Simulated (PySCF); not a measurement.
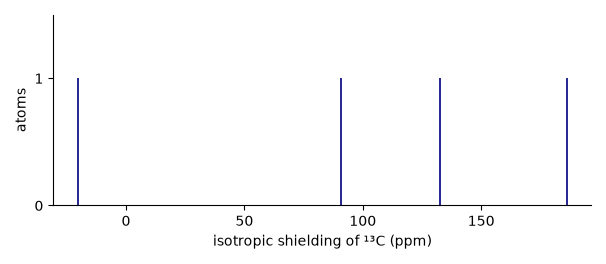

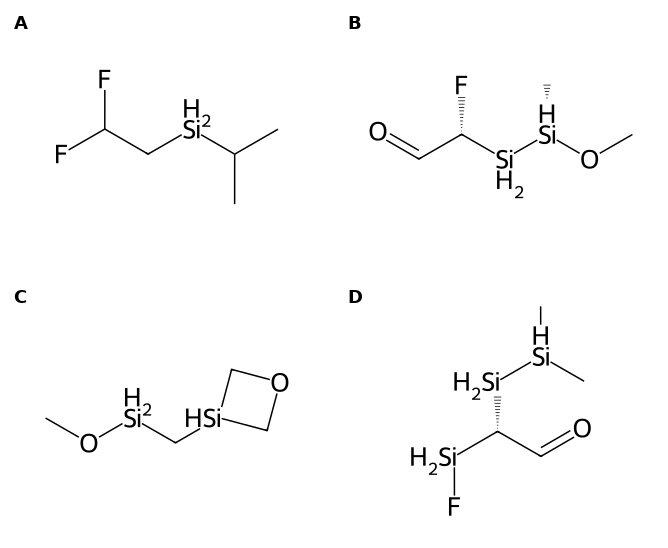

The sticks are computed shieldings of one of the molecules, for one fixed geometry (GFN2-xTB) with near-equal lines merged to their mean. Low shielding means a high chemical shift. Method: GIAO PBE0/pcSseg-1 NMR shielding, non-relativistic, gas phase (PySCF 2.14.0).

> Which molecule gives this pattern?

B, `CO[Si@@H](C)[SiH2][C@@H](F)C=O`. Its 4 C atoms give lines at −20.4, 90.8, 132.6, 186.2 ppm.

The geometry is semi-empirical. Around Si such bond lengths and angles can be off by a tenth of an ångström or more and by several degrees, and values that hang on the shape move with them.

Cost: 4 timed runs behind this (PBE0/pcSseg-1 NMR shielding; inputs of 20 to 22 atoms) took 38 to 68 s of wall time each, on one thread of Arm Neoverse V1 or Arm Neoverse V2. The hosts were shared with other jobs.
